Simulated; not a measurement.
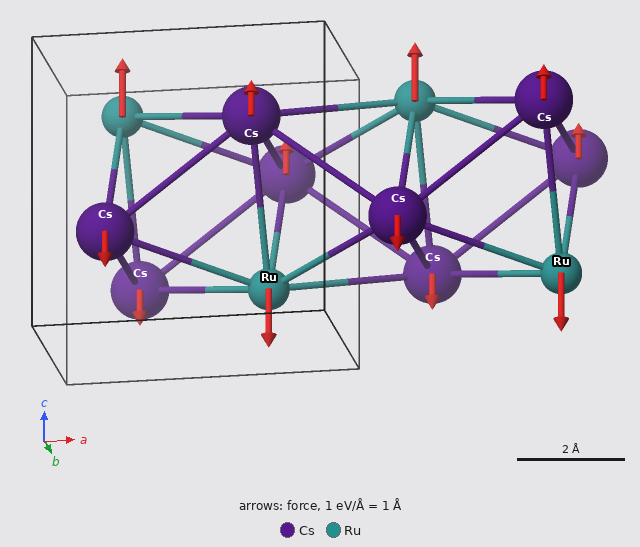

Starting geometry of solid CsRu (built on the AuCd (B19)_51 type) (coarse preliminary run) with the computed forces as red arrows. The picture is a ball-and-stick view of the cell of the calculation, repeated 2 × 1 × 1 with one cell outlined, seen from a free direction.

Case: AuCd (B19) type (Pmma, No. 51).

These are results of an electronic-structure code, DFT PBE, scalar-relativistic, plane waves, PAW, not measurements.

The input:
```yaml
crystal:
  lattice:
    - [5.5777935344, 0.0, 0.0]
    - [0.0, 3.6911868977, 0.0]
    - [0.0, 0.0, 5.6949740708]
  atoms:
    - { symbol: Cs, position: [0.75, 0.0, 0.687] }
    - { symbol: Cs, position: [0.25, 0.0, 0.313] }
    - { symbol: Ru, position: [0.75, 0.5, 0.188] }
    - { symbol: Ru, position: [0.25, 0.5, 0.812] }
basis:
  ecutwfc: 420
kpoints:
  mp_grid: { grid: [4, 6, 4] }
hamiltonian:
  xc: pbe
scf:
  occupations: { method: gaussian, width: 0.1 }
  lower_state_search: "off"
output:
  forces: true
  stress: true
  eigenvalues: true
relax:
  adjacent_minimum: "off"
  f_tol: 0.04
  max_steps: 70
  cell: { stress_tol: 0.4 }
```

Command:
```bash
dft run input.yaml --threads 1 --pin off --max-ram 2560MiB --backend cpu --events-out ev --progress --plain --runs-dir out
```

**Is this structure relaxed? If not, where do the atoms go?**

It isn't relaxed: the largest force vector, on Ru atoms, is 1.15 eV/Å. The atoms end up moving mostly along the starting forces (cosine between the two patterns 0.99). After 28 accepted moves (32 points after the start) the energy has fallen by 1190 meV per atom. The largest force component goes from 1.2 to 0.015 eV/Å. The pressure goes from −2.62 to −0.02 GPa. The SCF was repeated 4 times at an unchanged geometry on a basis and grid sized afresh for the cell, which shifted the energy by 75.5 meV per atom at most. The largest moves relative to the cell, 1.63 Å, are those of Ru3 and Ru4. Ru3 goes along −c. By element the largest moves are Ru 1.63 Å, Cs 0.64 Å. The volume changes by +32.7 %, with a 5.578 → 4.221 Å (−24.3 %), b 3.691 → 3.298 Å (−10.7 %), c 5.695 → 11.176 Å (+96.2 %). Among the contacts that change: Cs1–Ru3 3.389 → 8.023 Å, Cs1–Cs2 3.509 → 5.862 Å, Ru3–Ru4 3.516 → 2.311 Å, Cs1–Cs1 3.691 → 3.298 Å. Near contacts open: Cs1–Cs2 (3.51 → 5.86 Å), Cs1–Ru3 (3.39 → 8.02 Å), Cs2–Ru4 (3.39 → 8.02 Å). The space group stays Pmma (No. 51). Cost: 3.7 min on 1 thread of Arm Neoverse V2, on a shared host, peak memory 0.47 GiB.
